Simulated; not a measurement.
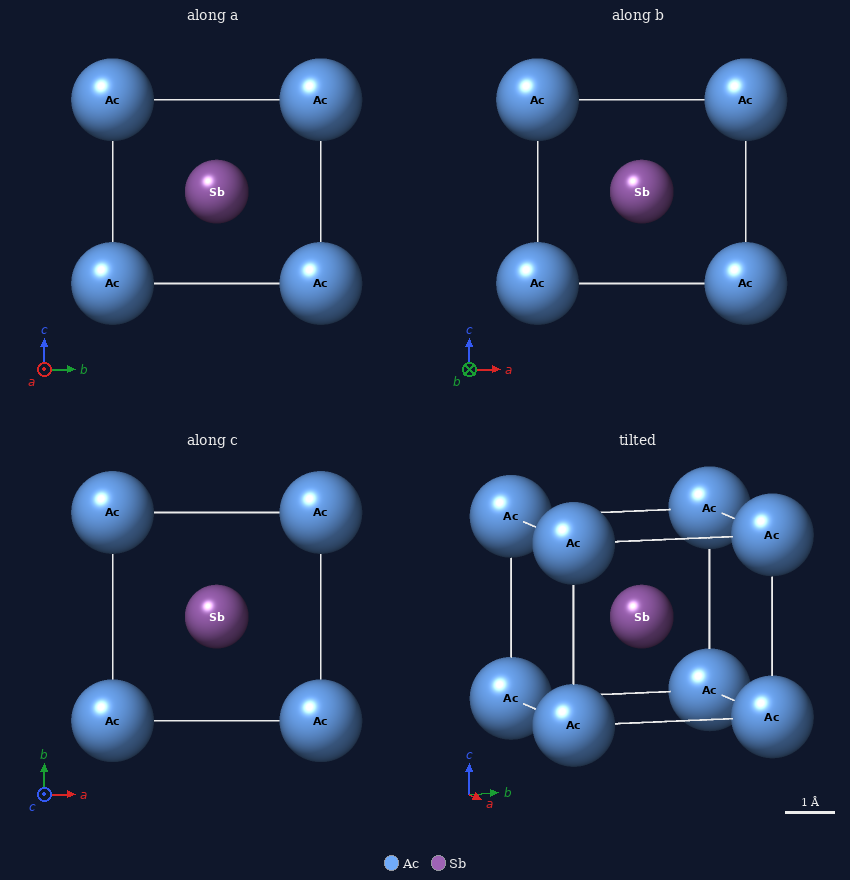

Crystal structure, spheres-only style, seen along the a axis, along the b axis, along the c axis and slightly off an axis. The conventional unit cell is drawn as a box.

Lattice parameters: a = 4.2536 Å, b = 4.2536 Å, c = 3.7522 Å, α = 90.000°, β = 90.000°, γ = 90.000°.

Question: Give the structure in the form of a CIF in P1 with every atom of the cell.

Answer:
```cif
data_structure
_symmetry_space_group_name_H-M 'P 1'
_symmetry_Int_Tables_number 1
_cell_length_a 4.2536
_cell_length_b 4.2536
_cell_length_c 3.7522
_cell_angle_alpha 90.000
_cell_angle_beta 90.000
_cell_angle_gamma 90.000
_cell_volume 67.89
loop_
_atom_site_label
_atom_site_type_symbol
_atom_site_fract_x
_atom_site_fract_y
_atom_site_fract_z
_atom_site_occupancy
Ac1 Ac 0.0000 0.0000 0.0000 1
Sb1 Sb 0.5000 0.5000 0.5000 1
```

The structure was taken from a structure type filled with these elements by a generator (whether the compound takes this form wasn't checked). It was relaxed at fixed volume with the program, DFT PBE, scalar-relativistic, plane waves, PAW.

Run time: the PBE fixed-volume relaxation behind this (2 atoms in its input) needed 10 s (wall time) on 2 threads (processor not recorded). The program was a development build.
